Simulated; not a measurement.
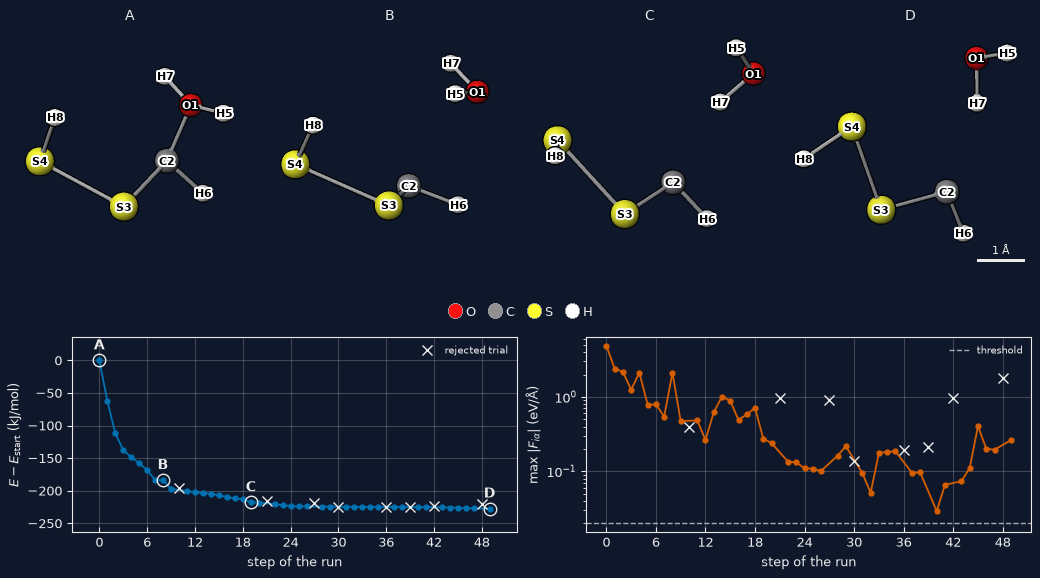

Frames of a relaxation of CH₄OS₂, marked on the history of the run. The picture is a ball-and-stick view, seen from a free direction.

The run was meant to prepare an end point of a later path (hydrogen shift) calculation, from a guessed geometry; whether the relaxed structure still is that end point isn't judged here.

Method: RKS B3LYP-D4/def2-SVPD. Settings: no spin polarisation; force threshold 0.02 eV/Å; at most 50 steps.

**What happens along the run?**

The relaxation stopped without meeting its thresholds, so the last structure isn't shown to be converged. It used up its limit of 50 steps. The atom that moves furthest after the best rigid fit is H5 (1.29 Å). Largest moves by element: H 1.29 Å, S 1.09 Å, O 1.01 Å, C 0.66 Å. Among the contacts that change: O1–C2 1.377 → 2.948 Å, C2–S3 1.856 → 1.610 Å, S3–S4 2.034 → 2.164 Å, S4–H8 1.340 → 1.358 Å. Bonds break, among them: O1–C2 (1.38 → 2.95 Å). Bond angles that change, for instance: H5–O1–H7 152.1° → 104.9°, S3–S4–H8 98.8° → 90.8°, S3–C2–H6 104.2° → 107.9°. Among other motions, groups turn about S3–S4 by about 85°, C2–S3 by about 20°. After 41 accepted moves (49 points after the start) the energy has fallen by 227.4 kJ/mol. Largest force component: 4.9 eV/Å at the start, 0.26 eV/Å at the end. The line search rejected the trial steps at points 10, 21, 27, 30, 36, 39, 42, 48 of the run, counted from 0. From step 0 to 8: H5 moves most (0.76 Å), energy −183.7 kJ/mol. From step 8 to 19: H5 moves most (1.14 Å), energy −34.0 kJ/mol. From step 19 to 49: O and S atoms move most (0.88 Å), energy −9.68 kJ/mol.

```
step  E − E(0), kJ/mol  largest force component, eV/Å      note
   0              0.00                         4.8920          
   1            -62.07                         2.3993          
   2           -111.78                         2.1743          
   3           -137.60                         1.2528          
   4           -148.43                         2.1190          
   5           -157.79                         0.7833          
   6           -168.30                         0.7935          
   7           -183.45                         0.5459          
   8           -183.68                         2.1129          
   9           -197.00                         0.4731          
  10           -195.98                         0.3919  rejected
  12           -202.37                         0.2643          
  14           -204.63                         1.0134          
  16           -209.55                         0.4891          
  18           -213.10                         0.7140          
  20           -218.30                         0.2401          
  22           -220.37                         0.1350          
  24           -223.34                         0.1097          
  26           -224.06                         0.1014          
  28           -224.19                         0.1628          
  31           -224.48                         0.0947          
  33           -224.71                         0.1765          
  35           -224.85                         0.1859          
  37           -224.89                         0.0961          
  39           -224.94                         0.2125  rejected
  41           -225.11                         0.0660          
  43           -225.40                         0.0738          
  45           -225.94                         0.4052          
  47           -226.94                         0.1954          
  49           -227.38                         0.2635
```

Cost: the B3LYP-D4/def2-SVPD relaxation behind this (8 atoms in its input) lasted 2.2 min of wall time on 2 threads of Intel Xeon Platinum 8488C (Sapphire Rapids), with a peak memory of 0.33 GiB. The command was `dft run input.yaml --threads 2 --pin off --max-ram 3072MiB --backend cpu --events-out ev --progress --plain --runs-dir out`. The host was shared with other jobs. The program was a development build.
